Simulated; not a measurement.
CH$_{4}$AlBS: geometry relaxation (part 2 of 2)

The same run, continued: CH$_{4}$AlBS; RKS PBE-D4/def2-SVP.

Geometry of the input (Å):
```
B  -0.6187  1.1861  -0.7402
C  0.6608  -0.5569  0.6791
Al 0.0087  1.2534  0.4567
S  -0.0095  -2.2863  -0.4906
H  -1.1373  0.9759  -1.7741
H  0.4701  2.2097  1.5444
H  1.4008  -0.7608  1.4102
H  -1.0023  -1.6434  -1.1267
```

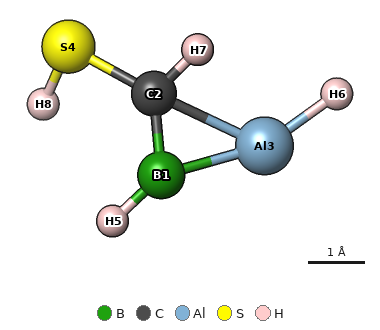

The geometry at step 12 of the log (ball-and-stick view, seen at a tilt; atoms are numbered from 1 in the order of the input).

Trajectory as extended XYZ, continued
```
8
Properties=species:S:1:pos:R:3:forces:R:3 step=4 energy=-19188.66316
B    -0.7008    1.1422   -0.9908   -0.2742  -0.0433  -0.7629
C     0.4824   -0.5905    0.5312    0.4145   0.6524   0.0389
Al   -0.0045    1.2941    0.7918    0.2432  -0.2067   0.9111
S     0.0567   -2.0524   -0.2605   -0.0714  -0.2843  -0.1766
H    -1.0897    0.7980   -2.0884    0.1259  -0.1293   0.0338
H     0.6168    2.2616    1.8904    0.0322  -0.0412  -0.0169
H     1.4403   -0.8072    1.1011   -0.5442   0.0005  -0.2809
H    -1.0286   -1.6682   -1.0160    0.0740   0.0520   0.2535
8
Properties=species:S:1:pos:R:3:forces:R:3 step=5 energy=-19188.76493
B    -0.6783    1.1777   -1.0140    0.1587  -0.3973  -0.1548
C     0.5096   -0.5510    0.4565    0.0730   0.4217   0.0705
Al   -0.1182    1.2641    0.8568    0.1956  -0.1390   0.4259
S     0.0499   -2.0498   -0.2585   -0.2420   0.0347  -0.2635
H    -0.9301    0.7719   -2.1277    0.0063  -0.0008  -0.0339
H     0.5887    2.2093    1.9286   -0.0467  -0.0147  -0.0254
H     1.4923   -0.7569    0.9690   -0.3048   0.1393  -0.2080
H    -1.1414   -1.6876   -0.8519    0.1599  -0.0439   0.1892
8
Properties=species:S:1:pos:R:3:forces:R:3 step=6 energy=-19188.93887
B    -0.5745    1.0768   -1.0047    0.4487  -0.5985   0.7977
C     0.4858   -0.4910    0.4121    0.1265   0.3971  -0.3839
Al   -0.2030    1.2585    0.9590   -0.0899  -0.0477  -0.3032
S     0.0352   -1.9813   -0.3547   -0.8093   0.1996  -0.2213
H    -0.7897    0.6359   -2.1198    0.1020   0.0360   0.1002
H     0.5647    2.2051    1.9924   -0.0570  -0.0182  -0.0360
H     1.5240   -0.6763    0.8083   -0.3058   0.2212  -0.1626
H    -1.2701   -1.6502   -0.7339    0.5847  -0.1894   0.2090
8
Properties=species:S:1:pos:R:3:forces:R:3 step=7 energy=-19189.34695
B    -0.4611    0.9382   -0.9392    0.8423  -0.7978   1.1317
C     0.4780   -0.4001    0.2913   -0.3546   0.2750  -0.7008
Al   -0.2576    1.2622    1.0295   -0.1825   0.2490  -0.3459
S    -0.0115   -1.9404   -0.3965   -0.6952   0.1245  -0.2211
H    -0.6891    0.5401   -2.0694    0.0633  -0.0400   0.1855
H     0.5480    2.2087    2.0325   -0.0208  -0.0386   0.0520
H     1.5062   -0.5982    0.7012   -0.2126   0.3923  -0.2765
H    -1.3403   -1.6329   -0.6904    0.5602  -0.1643   0.1752
8
Properties=species:S:1:pos:R:3:forces:R:3 step=8 energy=-19189.85447
B    -0.3313    0.8094   -0.8719    0.7041  -0.7431   0.8004
C     0.4382   -0.3346    0.2001   -0.1320  -0.0130  -0.8819
Al   -0.2964    1.2834    1.0631   -0.0637   0.7103  -0.1951
S    -0.0435   -1.9195   -0.4223   -0.4124  -0.2894  -0.1986
H    -0.6373    0.4897   -2.0170    0.0422   0.0077   0.3918
H     0.5433    2.2064    2.0631   -0.0407  -0.1288   0.1999
H     1.4706   -0.5231    0.6114   -0.3967   0.5740  -0.2037
H    -1.3710   -1.6342   -0.6677    0.2992  -0.1178   0.0872
8
Properties=species:S:1:pos:R:3:forces:R:3 step=9 energy=-19189.93962
B    -0.2095    0.6735   -0.8033   -1.5052   2.5847  -2.5692
C     0.3880   -0.2853    0.0836    1.8967  -3.3054   1.7023
Al   -0.2931    1.3625    1.0525    0.3440   1.0617  -0.2203
S    -0.0656   -1.9465   -0.4414    0.0820  -0.7205  -0.0727
H    -0.6159    0.4648   -1.9519   -0.1409   0.0944   0.5987
H     0.5488    2.1924    2.1274   -0.0911  -0.2628   0.4008
H     1.3981   -0.4250    0.5573   -0.6065   0.6331   0.1890
H    -1.3781   -1.6589   -0.6654    0.0209  -0.0853  -0.0285
8
Properties=species:S:1:pos:R:3:forces:R:3 step=10 energy=-19190.44806
B    -0.2270    0.7158   -0.8723    0.1285   0.3511  -0.0735
C     0.3783   -0.3101    0.0922   -0.1585  -0.9506  -0.7875
Al   -0.1934    1.4901    0.9449    0.4027   0.7621   0.1689
S    -0.0360   -1.9888   -0.4251    0.2813  -0.4082   0.2165
H    -0.7241    0.4759   -1.9655   -0.0944   0.0541   0.4273
H     0.5852    2.1190    2.2262   -0.2155  -0.2648  -0.0669
H     1.3314   -0.3856    0.6680   -0.3476   0.4439   0.1610
H    -1.3418   -1.7388   -0.7096    0.0033   0.0123  -0.0457
8
Properties=species:S:1:pos:R:3:forces:R:3 step=11 energy=-19190.77360
B    -0.1858    0.7273   -0.9028   -0.2390   0.0234  -0.2301
C     0.3518   -0.3351    0.0047    0.3586  -0.5883   0.0122
Al   -0.0670    1.6137    0.8609    0.5209   0.3163   0.2794
S    -0.0071   -2.0709   -0.3902    0.2015   0.1466   0.2887
H    -0.8253    0.5039   -1.9239    0.0373   0.2422   0.3500
H     0.5910    2.0525    2.3020   -0.2502  -0.1967  -0.3351
H     1.2060   -0.3120    0.7540   -0.6422   0.1739  -0.2263
H    -1.2913   -1.8019   -0.7459    0.0130  -0.1173  -0.1388
8
Properties=species:S:1:pos:R:3:forces:R:3 step=12 energy=-19190.93851
B    -0.2061    0.7215   -0.9056   -0.2450  -0.0607  -0.1118
C     0.3344   -0.3591   -0.0414    0.2484  -0.1388   0.4656
Al    0.0975    1.6970    0.7975    0.1958  -0.0132   0.1221
S     0.0192   -2.1238   -0.3047   -0.1458   0.3902   0.0790
H    -0.9187    0.5872   -1.8888    0.1465   0.1917   0.2277
H     0.5957    2.0118    2.3213   -0.0726  -0.0900  -0.3260
H     1.0736   -0.2589    0.8268   -0.4495  -0.1146  -0.4461
H    -1.2230   -1.8981   -0.8462    0.3222  -0.1646  -0.0105
8
Properties=species:S:1:pos:R:3:forces:R:3 step=13 energy=-19191.02223
B    -0.2688    0.7177   -0.8736   -0.1832   0.0071   0.0374
C     0.2306   -0.3646    0.0124    0.4464   0.0433   0.1765
Al    0.1719    1.7363    0.7578    0.0306  -0.0547   0.0694
S     0.0551   -2.1213   -0.2390   -0.4168   0.0130  -0.0974
H    -0.9591    0.6581   -1.8673    0.0686   0.0357   0.0562
H     0.6891    2.0044    2.2574    0.0543  -0.0083  -0.0795
H     0.9421   -0.2876    0.8889   -0.2314   0.2017  -0.1254
H    -1.0884   -1.9655   -0.9776    0.2315  -0.2378  -0.0372
8
Properties=species:S:1:pos:R:3:forces:R:3 step=14 energy=-19191.06643
B    -0.3269    0.7177   -0.8400    0.0280   0.0700  -0.0122
C     0.2281   -0.3580    0.0163   -0.2143  -0.0552   0.1282
Al    0.2000    1.7485    0.7544    0.0289   0.0160  -0.0693
S     0.0088   -2.1201   -0.1603   -0.4250   0.0031  -0.4553
H    -0.9855    0.6849   -1.8513   -0.0104  -0.0201   0.0159
H     0.7783    2.0044    2.2244    0.0535  -0.0132   0.0230
H     0.8616   -0.2521    0.9411   -0.0128   0.0233  -0.0450
H    -0.9920   -2.0477   -1.1257    0.5521  -0.0240   0.4147
8
Properties=species:S:1:pos:R:3:forces:R:3 step=15 energy=-19191.11181
B    -0.3999    0.7176   -0.8005   -0.0126  -0.0096  -0.0294
C     0.1307   -0.3582    0.0723   -0.0753  -0.1085  -0.0454
Al    0.2471    1.7702    0.7297    0.0386   0.0102   0.0747
S     0.0014   -2.1251   -0.1568   -0.0721   0.0864  -0.0715
H    -1.0125    0.6719   -1.8414    0.0102   0.0153   0.0453
H     0.9123    2.0177    2.1751   -0.0089  -0.0235  -0.0920
H     0.7225   -0.2563    1.0215    0.0102   0.0441   0.0538
H    -0.8290   -2.0603   -1.2410    0.1099  -0.0144   0.0645
8
Properties=species:S:1:pos:R:3:forces:R:3 step=16 energy=-19191.12096
B    -0.4626    0.7166   -0.7682   -0.0157  -0.0037   0.0085
C     0.0606   -0.3573    0.1107   -0.0009  -0.0907   0.0475
Al    0.2823    1.7821    0.7097    0.0239  -0.0326   0.0348
S     0.0012   -2.1228   -0.1469   -0.1333   0.0884  -0.2124
H    -1.0402    0.6714   -1.8283    0.0272   0.0204   0.0208
H     1.0344    2.0119    2.1125   -0.0297  -0.0064  -0.0544
H     0.5794   -0.2539    1.1069   -0.0156   0.0286  -0.0782
H    -0.6824   -2.0706   -1.3376    0.1442  -0.0039   0.2335
8
Properties=species:S:1:pos:R:3:forces:R:3 step=17 energy=-19191.11619 accepted=F
B    -0.4852    0.7074   -0.7561    0.1376  -0.1414   0.0401
C     0.0556   -0.3769    0.1146   -0.2025   0.3927  -0.2328
Al    0.2851    1.7642    0.7105    0.0047   0.0530   0.0028
S    -0.0088   -2.1334   -0.1409    0.0313  -0.0223   0.0085
H    -1.0306    0.6996   -1.8333   -0.0382  -0.0512   0.0414
H     1.0388    2.0154    2.1031   -0.0017  -0.0172   0.0051
H     0.5792   -0.2297    1.0982    0.0445  -0.2076   0.0909
H    -0.6615   -2.0691   -1.3372    0.0244  -0.0060   0.0440
8
Properties=species:S:1:pos:R:3:forces:R:3 step=18 energy=-19191.12352
B    -0.4662    0.7169   -0.7672   -0.0170   0.0027  -0.0193
C     0.0543   -0.3599    0.1093    0.0098  -0.0268   0.0298
Al    0.2837    1.7777    0.7097    0.0107  -0.0181   0.0146
S    -0.0046   -2.1235   -0.1406   -0.0359   0.0358  -0.0550
H    -1.0409    0.6845   -1.8284    0.0100   0.0017   0.0114
H     1.0334    2.0074    2.1096   -0.0088  -0.0029  -0.0156
H     0.5816   -0.2507    1.0989   -0.0060   0.0091  -0.0241
H    -0.6689   -2.0749   -1.3325    0.0370  -0.0015   0.0583
8
Properties=species:S:1:pos:R:3:forces:R:3 step=19 energy=-19191.12377
B    -0.4693    0.7168   -0.7672    0.0046   0.0103   0.0065
C     0.0520   -0.3589    0.1108   -0.0072   0.0022  -0.0096
Al    0.2849    1.7754    0.7091   -0.0019  -0.0096  -0.0065
S    -0.0075   -2.1206   -0.1383    0.0023  -0.0086   0.0053
H    -1.0415    0.6839   -1.8288   -0.0028  -0.0009  -0.0023
H     1.0347    2.0019    2.1076    0.0004   0.0007   0.0022
H     0.5811   -0.2476    1.0983    0.0025   0.0011   0.0031
H    -0.6618   -2.0734   -1.3326    0.0020   0.0049   0.0014
```

Summary

| quantity | value |
| --- | --- |
| outcome | converged |
| total energy | −19191.1238 eV |
| mean-field energy | −19190.9508 eV |
| dispersion energy | −0.1730 eV |
| SCF solution under orbital rotations | stable |
| largest force (length of the vector) at the end | 0.013 eV/Å |
| dipole moment | 1.40 D |
| wall time | 39 s (CPU time 75 s) |
| peak memory | 0.15 GiB |

Hardware: 2 threads of Arm Neoverse V1. The host was shared with other jobs. The program was a development build.
